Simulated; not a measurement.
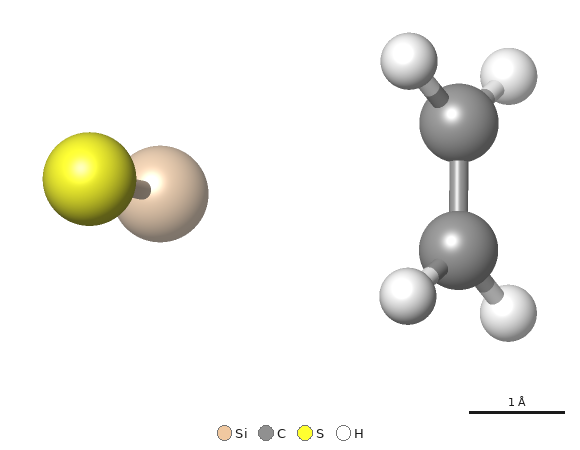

Starting structure of C₂H₄SSi. The picture is a ball-and-stick view, seen face on.



Computed with RKS PBE0-D4/def2-TZVP.

The input:
```yaml
crystal:
  periodic: [false, false, false]
  atoms:
    - {symbol: Si, position_ang: [-0.660938, -2.174044, 2.087530]}
    - {symbol: C, position_ang: [-0.259459, -0.045659, -0.487548]}
    - {symbol: C, position_ang: [0.661452, 0.399862, 0.385321]}
    - {symbol: S, position_ang: [0.599229, -3.512104, 1.379300]}
    - {symbol: H, position_ang: [-1.194064, 0.506519, -0.679381]}
    - {symbol: H, position_ang: [1.594065, -0.159178, 0.566843]}
    - {symbol: H, position_ang: [0.521979, 1.335253, 0.951919]}
    - {symbol: H, position_ang: [-0.112656, -0.986184, -1.043216]}
basis:
  gaussian: {orbitals: def2-TZVP}
hamiltonian: {xc: pbe0, dispersion: d4}
relax: {f_tol: 0.005, max_steps: 200}
```

Run as
```bash
dft run in.yaml --threads 2 --pin off --events-out ev --progress --plain --max-ram 4352MiB
```

Q: What does the optimiser find from here?

A: The energy falls by 0.049 eV in 7 geometry steps. The largest force component goes from 0.64 to 0.0037 eV/Å. The largest move after the best rigid fit is that of H5, 0.036 Å. Largest moves by element: H 0.036 Å, Si 0.032 Å, S 0.027 Å, C 0.013 Å. Among the contacts that change: Si1–S4 1.970 → 1.937 Å, C2–C3 1.345 → 1.326 Å, C2–H5 1.102 → 1.085 Å. Cost: 30 s on 2 threads of Arm Neoverse V1, with other jobs on the host.

Final geometry:

```xyz
8

Si   -0.6494   -2.1583    2.0622
C    -0.2530   -0.0510   -0.4771
C     0.6560    0.3887    0.3830
S     0.5835   -3.4925    1.3890
H    -1.1778    0.4881   -0.6524
H     1.5820   -0.1501    0.5518
H     0.5110    1.3048    0.9453
H    -0.1026   -0.9651   -1.0410
```

Limits of the set-up: the start holds two separate molecules, 3.4 Å apart at their closest, whose relative position is a soft coordinate.
